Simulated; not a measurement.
# WSi₂N₄ bilayer: electron bands

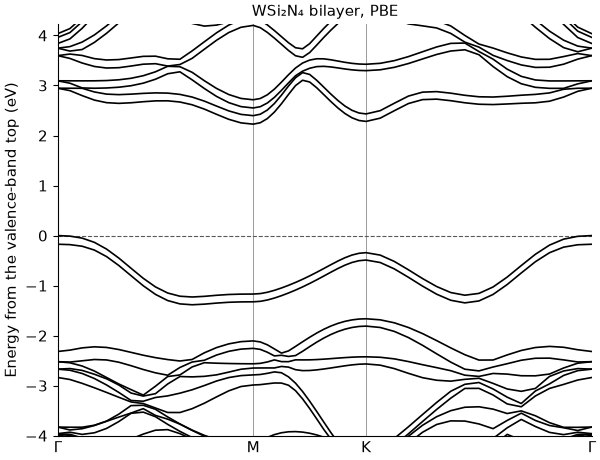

WSi₂N₄ bilayer; a = 2.889 Å in the plane. The plot shows bands computed with PBE (a plane-wave cutoff of 420 eV and 18 × 18 × 1 k-points). Zero is the top of the valence band.

Along this path the valence-band top lies at Γ and the conduction-band bottom at M. The gap between them is 2.23 eV and indirect; the smallest vertical gap is 2.62 eV, at K. The top valence bands (2 of them) reach down to −1.4 eV. PBE as a rule gives too small a gap, so the measured one is probably larger. Spin–orbit coupling is left out.

| point | highest filled (eV) | lowest empty (eV) | difference (eV) |
| --- | --- | --- | --- |
| Γ | 0.00 | 2.95 | 2.95 |
| M | −1.17 | 2.23 | 3.40 |
| K | −0.34 | 2.28 | 2.62 |

Cost of the run (SCF, bands and DOS, PBE-D4, Si2WN4, 14 atoms, k-mesh 18×18×1, cutoff 420 eV): 41 s of wall time on 4 threads of Intel Xeon 6975P-C (Granite Rapids), shared host.
